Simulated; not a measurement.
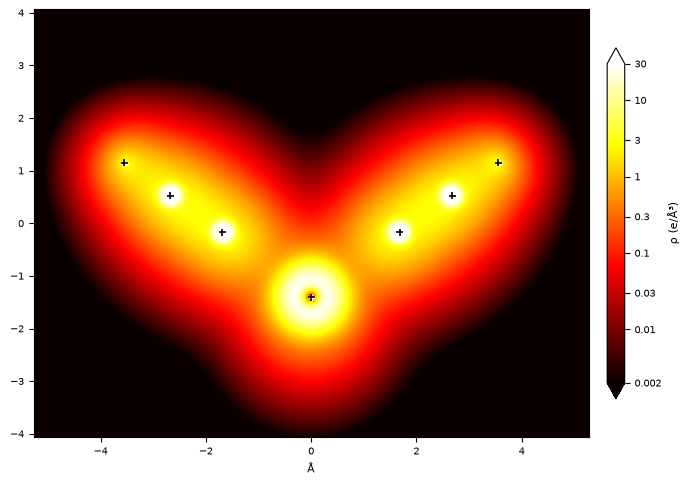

The electron density on a plane through atoms (crosses mark nuclei in the plane).

Method: isolated molecule in a Gaussian basis; Kohn-Sham density functional theory, functional PBE0.

Candidates:
A. Cl2FH3MoO3 (SMILES [OH][Mo]([OH])([OH])([F])([Cl])[Cl])
B. CH3ClOS2W (SMILES C[O][W](=[S])(=[S])[Cl])
C. C4H4Sn (SMILES C#[C][SnH2][C]#C)

### Which candidate gave the map?

Candidate C: C4H4Sn on the plane of atoms C2, Sn5 and C3, which holds C, Sn and H. C–C (1.22 Å): ρ at the midpoint is about 2.8 e/Å³. C–Sn (2.09 Å): ρ at the midpoint is about 0.75 e/Å³.

Timing: 3 timed runs behind this (inputs of 9 to 10 atoms) took 8.4 to 13 s of wall time each, on 2 threads of AMD EPYC 7R43 (Zen 3) or Arm Neoverse V2. The hosts were shared with other jobs. The program was a development build.
